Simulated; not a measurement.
# WGe2As4 monolayer in a perpendicular field

What dipole does a perpendicular field induce in the WGe2As4 monolayer, and does the gap follow? A positive field points along +c.

Method: plane-wave DFT, PBE-D3(BJ), built-in PAW.

**1. The structure**

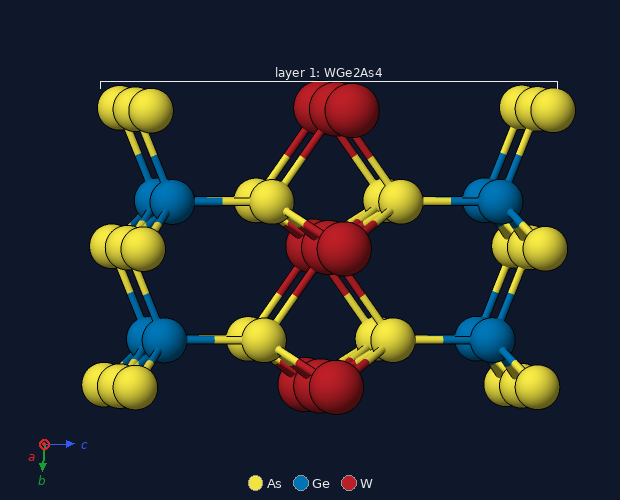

The starting structure, seen from the side, with the c axis across the page (arsenic yellow, germanium blue, tungsten red). 2×2×1 cells are drawn. Bonds to atoms that aren't drawn are left out. Some periodic images of atoms are drawn too.

The cell holds 7 atoms: 4 As, 2 Ge and 1 W. Cell: a = 3.730 Å, b = 3.730 Å, c = 49.778 Å, α = 90.0°, β = 90.0°, γ = 120.0°. Vacuum lies along c.

**2. Relaxing the slab**

The starting cell is a guess, so the in-plane lattice and the atoms are relaxed first, with the slab cut off from its images along the normal.

input.yaml reads:

```yaml
crystal:
  lattice:
    - [3.73, 0.0, 0.0]
    - [-1.865, 3.2302747561, 0.0]
    - [0.0, 0.0, 49.7784718071]
  atoms:
    - { symbol: As, position: [0.0, 0.0, 0.4057979136] }
    - { symbol: Ge, position: [0.3333333333, 0.6666666667, 0.4231346983] }
    - { symbol: As, position: [0.3333333333, 0.6666666667, 0.4697411913] }
    - { symbol: W, position: [0.0, 0.0, 0.5] }
    - { symbol: As, position: [0.3333333333, 0.6666666667, 0.5302588087] }
    - { symbol: Ge, position: [0.3333333333, 0.6666666667, 0.5768653017] }
    - { symbol: As, position: [0.0, 0.0, 0.5942020864] }
  periodic: [true, true, false]
kpoints:
  mp_grid: { grid: [12, 12, 1] }
hamiltonian:
  xc: pbe
  dispersion: d3bj
scf:
  occupations: { method: fermi_dirac, width: 0.05 }
  convergence: { dr2_threshold: 1.0e-09 }
relax:
  f_tol: 0.004
  max_steps: 90
  cell: {}
output:
  write_potential: true
  write_density: true
  volumetric_format: npy
```

On the command line:

```sh
> dft run input.yaml --threads 4 --pin off --max-ram 6144MiB --backend cpu --events-out ev --progress --plain --runs-dir out
```

Numbers of over 12 decimals in the logs are rounded to 6 here.

Output:

```text
Warning: relax.cell: scf.convergence.dr2_threshold = 1e-9 eV is looser than the 1.8640561457e-10 eV advised for a relaxation that steers and ends on the stress (1e-10 eV for each atom of the cell: 7, times the square of relax.cell.stress_2d_tol = 0.05 N/m over 19.4 Å (the atoms' height at the walk's start and 5 Å past either face), 2.580e-2 GPa, over a crystal's default 0.05). What an SCF threshold leaves in a stress goes as its square root, and in the free energy as the threshold itself, and one threshold admits the most on a small cell: [figures from the program's tests cut] Set scf.convergence.dr2_threshold to 1.8640561457e-10 eV or tighter. [rest of the remark cut]
Engine: dft, x86_64-unknown-linux-gnu
Pseudopotentials: kind: paw
Pseudopotential: As, paw, valence charge 15, recommended cutoff 420 eV (normal), As.paw
Pseudopotential: Ge, paw, valence charge 14, recommended cutoff 420 eV (normal), Ge.paw
Pseudopotential: W, paw, valence charge 14, recommended cutoff 420 eV (normal), W.paw
Functional definition: PBE
  parameter kappa = 0.804
  parameter beta = 0.066725
  exchange = pbe_x(kappa = kappa, mu = beta*pi^2/3)
  correlation = pbe_c(beta = beta)
Crystal: 7 atoms, lattice volume = 599.777 Å³
Basis set: ecut = 420 eV, 11771 PW (Γ), exchange–correlation on 50×50×720 points (8 copies of the dense FFT grid, shifted against one another)
Bands: 62, of which v1, the nominal top of the filled ones, is band 51 counted from 1 (50 counted from 0)
Symmetry: 12 space group operations
Space group: P-6m2 (ITA 187), of the structure as read, at distance tolerance 8.4e-5 Å
k-points: 19 of 144 (time reversal used)
Non-local potential: As, projectors of the file, l = 0: 2, l = 1: 2, l = 2: 3, l = 3: 1
Non-local potential: Ge, projectors of the file, l = 0: 2, l = 1: 2, l = 2: 3, l = 3: 1
Non-local potential: W, projectors of the file, l = 0: 3, l = 1: 2, l = 2: 2, l = 3: 1
PAW form: soft (Blöchl's): semilocal exchange-correlation on the pseudo side does not see the compensation charge
PAW one-centre angular grid: As, 590 points (default); XC on 64 Gauss nodes
PAW one-centre angular grid: Ge, 590 points (default); XC on 64 Gauss nodes
PAW one-centre angular grid: W, 590 points (default); XC on 64 Gauss nodes
Initial density: superposition of atomic densities (neutral atoms: chi_scale 0, normalization atom), corrected by the library's trained network
Initial wavefunctions: pseudopotential atomic-orbital guess
Functional: x = pbe(κ = 0.804, μ = 0.219515), c = pbe(β = 0.066725)
SCF iter   1: F=—  HF=-38400.533141 eV  |F-HF|=—  |Δ(HF+E_count)|=         —  Δρ=3.34e-3  dr2=7.58e-1  ethr=1.77e-3  ⟨swp⟩=11.4  Hψ=5955  notcnv=0  defer=18
preconditioner: auto → Resta (q_TF=auto, 2.031 Å⁻¹)  ε∞=2.0  [insulator: Δε(μ)=0.399 eV  Ē_g=8.817 eV  σ=0.050 eV  W_gap=0.96  n_scr=86 (ndim 8)  ℏωp=8.8 eV  f_vac=0.738  D(μ)=0.04/eV (n_scr^D=0)  ε∞_Penn≈2.0  vacuum switching on, ρ_ref=5.6e-3 e/Å³]
SCF iter   2: F=—  HF=-38400.724184 eV  |F-HF|=—  |Δ(HF+E_count)|=   1.91e-1  Δρ=8.49e-3  dr2=4.50e0  ethr=7.43e-4  ⟨swp⟩=4.7  Hψ=2192  notcnv=0  defer=61  recentre
preconditioner: auto → LDOS  [metal: Δε(μ)=0.024 eV  Ē_g=8.803 eV  σ=0.050 eV  W_gap=0.12  n_scr=86 (ndim 8)  ℏωp=8.8 eV  f_vac=0.738  D(μ)=2.42/eV (n_scr^D=12)  β→1.0]
SCF iter   3: F=—  HF=-38400.463510 eV  |F-HF|=—  |Δ(HF+E_count)|=   2.61e-1  Δρ=1.50e-3  dr2=1.35e-1  ethr=7.43e-4  ⟨swp⟩=4.4  Hψ=2001  notcnv=0  defer=69
SCF iter   4: F=—  HF=-38400.449264 eV  |F-HF|=—  |Δ(HF+E_count)|=   1.42e-2  Δρ=6.17e-4  dr2=1.44e-2  ethr=1.32e-4  ⟨swp⟩=3.7  Hψ=2122  notcnv=0  defer=66
SCF iter   5: F=—  HF=-38400.446342 eV  |F-HF|=—  |Δ(HF+E_count)|=   2.92e-3  Δρ=2.28e-4  dr2=2.77e-3  ethr=1.41e-5  ⟨swp⟩=2.9  Hψ=1764  notcnv=0  defer=69
SCF iter   6: F=—  HF=-38400.446039 eV  |F-HF|=—  |Δ(HF+E_count)|=   3.03e-4  Δρ=1.08e-4  dr2=1.04e-4  ethr=2.72e-6  ⟨swp⟩=2.9  Hψ=1484  notcnv=0  defer=69
SCF iter   7: F=—  HF=-38400.446062 eV  |F-HF|=—  |Δ(HF+E_count)|=   2.27e-5  Δρ=3.75e-5  dr2=7.95e-6  ethr=1.02e-7  ⟨swp⟩=3.1  Hψ=2120  notcnv=0  defer=69
SCF iter   8: F=—  HF=-38400.446106 eV  |F-HF|=—  |Δ(HF+E_count)|=   4.49e-5  Δρ=1.06e-5  dr2=7.20e-7  ethr=7.79e-9  ⟨swp⟩=3.1  Hψ=2203  notcnv=0  defer=69
SCF iter   9: F=—  HF=-38400.446107 eV  |F-HF|=—  |Δ(HF+E_count)|=   2.86e-8  Δρ=3.32e-6  dr2=4.81e-8  ethr=7.06e-10  ⟨swp⟩=2.9  Hψ=2086  notcnv=0  defer=69
SCF iter  10: F=—  HF=-38400.446107 eV  |F-HF|=—  |Δ(HF+E_count)|=   7.65e-8  Δρ=9.85e-7  dr2=4.55e-9  ethr=4.72e-11  ⟨swp⟩=3.0  Hψ=2345  notcnv=0  defer=69
SCF iter  11: F=-38400.446107 eV  HF=-38400.446107 eV  |F-HF|=1.76e-9  |Δ(HF+E_count)|=   7.71e-9  Δρ=2.50e-7  dr2=3.38e-10  ethr=1.00e-12  ⟨swp⟩=12.3  Hψ=8720  notcnv=0
SCF 1 converged in 11 iterations: F = -38400.446107 eV  dr2 = 3.38e-10
  greatest PAW one-centre occupation: 1.000 electrons in one spin orbital (limit 2), on the W atom at site 3 (counted from 0), in its partial waves of l = 0
relax step   1: F+E_penalty+E_count = -38400.44610660 eV  Δ(F+E_penalty+E_count) = +0.000e0 eV  max|allowed force component| = 2.748e0 eV/Å  Δτ_max = 0.0000 Å  P = -0.200 N/m  Ω = 599.777 Å³  fix = [c, alpha, beta]  reactions: c -0.000 N/m  (11 SCF iters, accepted)
Crystal: 7 atoms, lattice volume = 587.140 Å³
Basis set: ecut = 420 eV, 11531 PW (Γ), exchange–correlation on 50×50×720 points (8 copies of the dense FFT grid, shifted against one another)
Initial density: handed on by an earlier stage of this run
Initial wavefunctions: those handed on with the density
iter 1 solved again at ethr=3.84e-4 eV; its pass at ethr=3.10e-3 eV (dr2=3.91e-1 eV) is discarded
SCF iter   1: F=—  HF=-38401.454933 eV  |F-HF|=—  |Δ(HF+E_count)|=         —  Δρ=6.36e-3  dr2=3.97e-1  ethr=3.84e-4  ⟨swp⟩=3.5  Hψ=7013  notcnv=0
preconditioner: auto → LDOS  [insulator: Δε(μ)=0.123 eV  Ē_g=8.752 eV  σ=0.050 eV  W_gap=0.52  n_scr=86 (ndim 8)  ℏωp=8.9 eV  f_vac=0.730  D(μ)=0.47/eV (n_scr^D=6)  ε∞_Penn≈2.0  β→1.0]
SCF iter   2: F=—  HF=-38401.628511 eV  |F-HF|=—  |Δ(HF+E_count)|=   1.74e-1  Δρ=6.38e-3  dr2=1.57e0  ethr=3.84e-4  ⟨swp⟩=6.4  Hψ=3540  notcnv=0  defer=22  recentre
SCF iter   3: F=—  HF=-38401.371744 eV  |F-HF|=—  |Δ(HF+E_count)|=   2.57e-1  Δρ=2.37e-3  dr2=1.00e-1  ethr=3.84e-4  ⟨swp⟩=5.3  Hψ=2608  notcnv=0  defer=77
SCF iter   4: F=—  HF=-38401.359170 eV  |F-HF|=—  |Δ(HF+E_count)|=   1.26e-2  Δρ=6.60e-4  dr2=6.96e-3  ethr=9.85e-5  ⟨swp⟩=3.7  Hψ=1934  notcnv=0  defer=77
SCF iter   5: F=—  HF=-38401.358104 eV  |F-HF|=—  |Δ(HF+E_count)|=   1.07e-3  Δρ=1.95e-4  dr2=2.39e-4  ethr=6.82e-6  ⟨swp⟩=3.2  Hψ=1935  notcnv=0  defer=77
[...]
SCF iter   9: F=—  HF=-38401.578377 eV  |F-HF|=—  |Δ(HF+E_count)|=   2.46e-7  Δρ=2.20e-6  dr2=2.74e-8  ethr=6.72e-10  ⟨swp⟩=3.0  Hψ=2321  notcnv=0  defer=72
SCF iter  10: F=—  HF=-38401.578377 eV  |F-HF|=—  |Δ(HF+E_count)|=   2.11e-8  Δρ=8.93e-7  dr2=5.01e-9  ethr=2.68e-11  ⟨swp⟩=3.5  Hψ=2557  notcnv=0  defer=72
SCF iter  11: F=-38401.578377 eV  HF=-38401.578377 eV  |F-HF|=1.39e-9  |Δ(HF+E_count)|=   4.28e-9  Δρ=3.03e-7  dr2=8.82e-10  ethr=1.00e-12  ⟨swp⟩=12.3  Hψ=8798  notcnv=0
SCF 3 converged in 11 iterations: F = -38401.578377 eV  dr2 = 8.82e-10
relax step   3: F+E_penalty+E_count = -38401.57837668 eV  Δ(F+E_penalty+E_count) = -2.202e-1 eV  max|allowed force component| = 2.048e-1 eV/Å  Δτ_max = 0.1987 Å  P = -0.548 N/m  Ω = 570.742 Å³  energy of the carried Pulay correction = +1.439e-3 eV  fix = [c, alpha, beta]  reactions: c -0.000 N/m  (11 SCF iters, accepted)
[...]
relax step   4: F+E_penalty+E_count = -38401.58132005 eV  Δ(F+E_penalty+E_count) = -2.943e-3 eV  max|allowed force component| = 6.095e-2 eV/Å  Δτ_max = 0.0065 Å  P = -0.163 N/m  Ω = 570.357 Å³  energy of the carried Pulay correction = +1.459e-3 eV  fix = [c, alpha, beta]  reactions: c -0.000 N/m  (9 SCF iters, accepted)
[...]
relax step   5: F+E_penalty+E_count = -38401.58161611 eV  Δ(F+E_penalty+E_count) = -2.961e-4 eV  max|allowed force component| = 1.691e-3 eV/Å  Δτ_max = 0.0040 Å  P = -0.016 N/m  Ω = 570.013 Å³  energy of the carried Pulay correction = +1.476e-3 eV  fix = [c, alpha, beta]  reactions: c -0.000 N/m  (8 SCF iters, accepted)
Initial wavefunctions: pseudopotential atomic-orbital guess (no wavefunctions were taken with the density)
iter 1 solved again at ethr=6.63e-7 eV; its pass at ethr=3.10e-3 eV (dr2=6.77e-4 eV) is discarded
SCF iter   1: F=—  HF=-38401.580254 eV  |F-HF|=—  |Δ(HF+E_count)|=         —  Δρ=2.75e-5  dr2=7.26e-7  ethr=6.63e-7  ⟨swp⟩=6.8  Hψ=10557  notcnv=0
eigensolver tolerance schedule: the retry pair's looser diagonalisation over-reported the residual by 931.73 of it (diagonalisation noise at 0.25 of the residual, at the tolerance the schedule requests for it); recorded, not acted on — ethr = c·dr2/N_el stays at c = 1.0e-1
preconditioner: auto → Resta (q_TF=auto, 2.048 Å⁻¹)  ε∞=2.1  [insulator: Δε(μ)=0.616 eV  Ē_g=8.650 eV  σ=0.050 eV  W_gap=1.00  n_scr=74 (ndim 8)  ℏωp=9.1 eV  f_vac=0.723  D(μ)=0.01/eV (n_scr^D=0)  ε∞_Penn≈2.1  vacuum switching on, ρ_ref=5.4e-3 e/Å³]
SCF iter   2: F=—  HF=-38401.580302 eV  |F-HF|=—  |Δ(HF+E_count)|=   4.79e-5  Δρ=1.68e-5  dr2=4.67e-7  ethr=7.11e-10  ⟨swp⟩=4.6  Hψ=3469  notcnv=0
SCF iter   3: F=—  HF=-38401.580302 eV  |F-HF|=—  |Δ(HF+E_count)|=   2.58e-7  Δρ=6.85e-6  dr2=5.60e-7  ethr=4.57e-10  ⟨swp⟩=2.7  Hψ=2250  notcnv=0
SCF iter   4: F=—  HF=-38401.580302 eV  |F-HF|=—  |Δ(HF+E_count)|=   3.61e-8  Δρ=4.44e-6  dr2=8.94e-7  ethr=4.57e-10  ⟨swp⟩=2.8  Hψ=1717  notcnv=0
SCF iter   5: F=—  HF=-38401.580302 eV  |F-HF|=—  |Δ(HF+E_count)|=   5.58e-8  Δρ=2.19e-6  dr2=1.24e-7  ethr=4.57e-10  ⟨swp⟩=2.1  Hψ=1406  notcnv=0
SCF iter   6: F=—  HF=-38401.580302 eV  |F-HF|=—  |Δ(HF+E_count)|=   1.31e-8  Δρ=6.55e-7  dr2=8.95e-9  ethr=1.22e-10  ⟨swp⟩=2.1  Hψ=1565  notcnv=0
SCF iter   7: F=-38401.580302 eV  HF=-38401.580302 eV  |F-HF|=4.07e-10  |Δ(HF+E_count)|=  4.66e-10  Δρ=1.67e-7  dr2=8.78e-11  ethr=1.00e-12  ⟨swp⟩=13.6  Hψ=10157  notcnv=0
SCF 6 converged in 7 iterations: F = -38401.580302 eV  dr2 = 8.78e-11
relax step   6: F+E_penalty+E_count = -38401.58030175 eV  Δ(F+E_penalty+E_count) = +1.314e-3 eV  max|allowed force component| = 1.656e-3 eV/Å  Δτ_max = 0.0000 Å  P = -0.023 N/m  Ω = 570.013 Å³  fix = [c, alpha, beta]  reactions: c -0.000 N/m  stress off target by 2.25e-2 N/m on what of the cell is left free  SCF on the basis re-selected at this cell (its energy is not comparable with the rows above)  (7 SCF iters)
basis re-selected at this cell: Δ(F+E_penalty+E_count) = +1.314e-3 eV, ΔP = -0.006 N/m vs the last step (what re-selecting the basis moved, of the pressure what is left beyond the Pulay correction that the steps carried, after the strain that the cell walked since its last selection, with what the two solves' SCF thresholds leave and, on support functions, any second-order correction that the steps lacked; it is no m [...]
WARN: The input density's exchange-correlation potential varies sharply where the density is thin. Do not read a vacuum level from v_tot or v_xc, or from such a field of the output density. On a cell that repeats whose density bears no net charge and no dipole along the vacuum's axis use v_es (v_loc + v_h of the components); under efield.dipole_correction with no amplitude use v_es + v_field, which holds any external [...]
SCF converged after 7 iterations
Free energy (F): -38401.580302 eV
Harris-Foulkes:  -38401.580302 eV  (|F-HF|=4.07e-10)
Internal energy: -38401.580161 eV  (E = F + TS)
E sigma→0 (E₀):  -38401.580231 eV
Entropy (-TS):   -0.000141 eV (-0.020 meV/atom)
Fermi energy:    -4.581620 eV
--- Per-component energies (eV) ---
  E_band       = -2950.219785
  E_kinetic    = 1086.187616
  E_local      = -699393.231442  (includes V_loc(G=0)·N_el)
  E_nonlocal   = -1841.909918
  E_hartree    = 348854.222379
  E_xc         = -734.753764
  E_vxc        = -684.817043  (∫ρ·V_xc dr)
  E_paw        = -19944.486341  (= ΣΔE_a)
  E_vpaw       = 175.108146  (= ΣTr[D̂ρ^β])
  E_aug_tail   = 0.000586  (compensation charges beyond the density's cutoff)
  E_ewald      = 333574.819963
  E_disp       = -2.429240  (pairwise vdW)
  E_smearing   = -0.000141  (= −TS)
  E_closure    = 0.000000  (closes the sum)
  Σ components = -38401.580302   (vs F -38401.580302, Δ=0.00e0)
--- Forces (eV/Å), atoms counted from 1 ---
  atom   1  As     0.00000000    -0.00000000     0.00040897
  atom   2  Ge    -0.00000000    -0.00000000    -0.00165608
  atom   3  As     0.00000000    -0.00000000     0.00138158
  atom   4  W      0.00000000    -0.00000000     0.00000000
  atom   5  As     0.00000000    -0.00000000    -0.00138158
  atom   6  Ge    -0.00000000    -0.00000000     0.00165608
  atom   7  As     0.00000000    -0.00000000    -0.00040897
  max |Σ_I F_I| component: 1.49e-16 eV/Å
--- 2D stress c σ (N/m, compression-positive) ---
       -0.022525      -0.000000       0.000000
       -0.000000      -0.022525       0.000000
        0.000000       0.000000      -0.000000
  P = ½ c Tr σ = -0.0225 N/m
--- Band table (eV; the first three rows and the last of 19) ---
  k-point 0: bands = [... 47 lower, -5.0285, -4.9897, -4.9897, -4.9586, -2.6550, -2.6496, -1.8994, -1.8994, ... 7 higher]
  k-point 1: bands = [... 47 lower, -5.6259, -5.2333, -5.1872, -4.9425, -2.4411, -2.3464, -1.8598, -1.7612, ... 7 higher]
  k-point 2: bands = [... 47 lower, -5.7867, -5.6842, -5.6270, -5.1138, -2.8666, -2.7498, -2.0500, -1.8344, ... 7 higher]
  k-point 18: bands = [... 47 lower, -7.4522, -6.6184, -5.9189, -4.8758, -4.2599, -4.0478, -2.9644, -2.9232, ... 7 higher]
  the weakly bound empty levels are not read free of the cell's end (no_gap_told)
--- Relaxed structure (5 steps of the walk, 5 accepted, 1 SCFs on fresh bases) ---
  F+E_penalty+E_count = -38401.58030175 eV   max|allowed force component| = 1.656e-3 eV/Å   (the final SCF, on the basis selected at the relaxed cell)
  cell:  # Å, volume = 570.0132 Å³
    - [3.636272, -5.202958381998741e-18, 0]
    - [-1.818136, 3.149104, 0]
    - [0, 0, 49.7784718071]
  atoms:
    - { symbol: As, position: [1.253935156479796e-17, -5.1357255561990634e-17, 0.397837] }
    - { symbol: Ge, position: [0.333333, 0.666667, 0.421727] }
    - { symbol: As, position: [0.333333, 0.666667, 0.470506] }
    - { symbol: W, position: [1.0573552618555002e-17, -5.1357255561990634e-17, 0.500000] }
    - { symbol: As, position: [0.333333, 0.666667, 0.529494] }
    - { symbol: Ge, position: [0.333333, 0.666667, 0.578273] }
    - { symbol: As, position: [8.607753672312032e-18, -5.1357255561990634e-17, 0.602163] }
```

Run time: 79 s. Hardware: 4 threads of Intel Xeon Platinum 8488C (Sapphire Rapids), shared host; peak memory 1.5 GiB.

Step by step:

```
step  energy less that of the first step (eV)  largest force component (eV/Å)  volume (Å³)
   1                                   0.0000                          2.7481       599.78
   2                                  -0.9121                          1.2774       587.14
   3                                  -1.1323                          0.2048       570.74
   4                                  -1.1352                          0.0610       570.36
   5                                  -1.1355                          0.0017       570.01
  6*                                  -1.1342                          0.0017       570.01
```

Relaxation steps marked * repeat the geometry before them on a plane-wave basis chosen anew for their cell, so energy and pressure can jump there.

The run keeps the 12 symmetry operations that it works with, so distortions that break them were not tested.

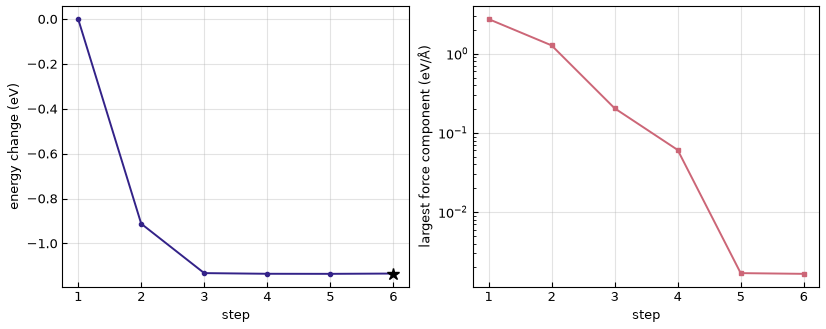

Energy and largest force along the relaxation. Stars mark steps on a basis chosen anew.

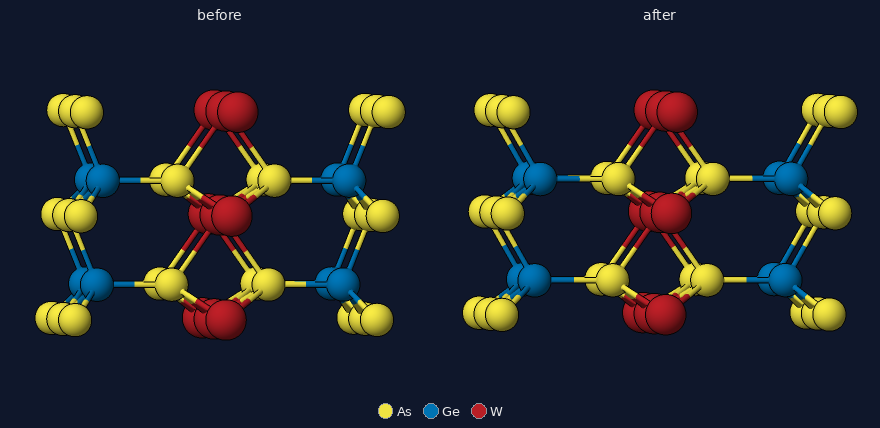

The structure before and after the relaxation, drawn at the same scale. Bonds to atoms that aren't drawn are left out.

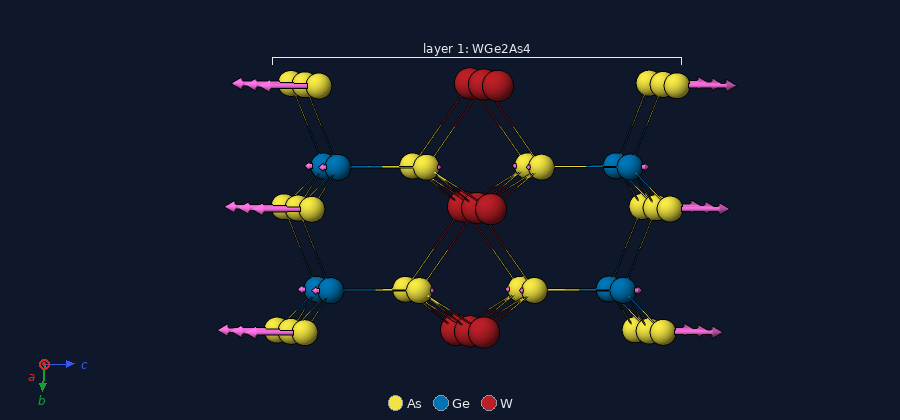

Displacements in the relaxation, exaggerated, measured against the changing cell; the longest in the cell stands for 0.40 Å. Bonds to atoms that aren't drawn are left out. 2×2×1 cells are drawn. Some periodic images of atoms are drawn too.

```
cell as run  before  after  change
      a (Å)   3.730  3.636  -2.5 %
      b (Å)   3.730  3.636  -2.5 %
```

The atoms that moved most (Å, along periodic axes as changes of fractional coordinates times the final cell, across vacuum about the mean position):

```
atom     dx     dy      dz  length
 As7  0.000  0.000   0.396   0.396
 As1  0.000  0.000  -0.396   0.396
 Ge6  0.000  0.000   0.070   0.070
 Ge2  0.000  0.000  -0.070   0.070
 As3  0.000  0.000   0.038   0.038
 As5  0.000  0.000  -0.038   0.038
```

Numbers from this step:

```yaml
energy_at_zero_smearing: -38401.5802 eV
```

The lattice constant a goes from 3.730 to 3.636 Å.

[end of part 1 of 2]

[Logs are printed without paths, hosts, clocks, repeated set-up lines and the standing remarks that a program may print on its own settings, such as how far it seeks lower states.]

[Hosts, paths, dates, database ids (printed as entryN), source tags and the programs' standing remarks are cut or masked in the printed files.]

[Maps of the electrostatic potential energy from the program leave out the sawtooth potential of an applied field or a dipole correction, so their vacuum need not be flat; planar profiles and work functions include it.]
